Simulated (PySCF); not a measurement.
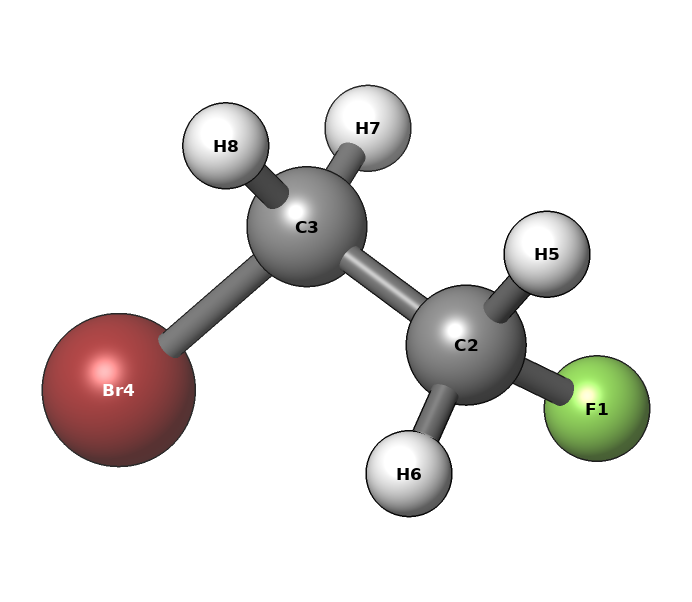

Computed geometry: GFN2-xTB optimisation. No frequency run is at hand to confirm it as a minimum. Properties computed with delta-SCF UKS SCAN, pcX-2 on the ionised atom, pcseg-1 elsewhere, spin-free X2C (PySCF 2.14.0).

Give the core-electron binding energies (to vacuum) of F1 1s, C2 1s, C3 1s.

```
atom  level  binding energy (eV)
  F1     1s                692.8
  C2     1s                293.6
  C3     1s                292.4
```

The geometry is semi-empirical. Around Br such bond lengths and angles can be off by a tenth of an ångström or more and by several degrees, and values that hang on the shape move with them.

Cost: the PySCF run behind this (8 atoms in its input) took 12 s of wall time on one thread (processor not recorded).
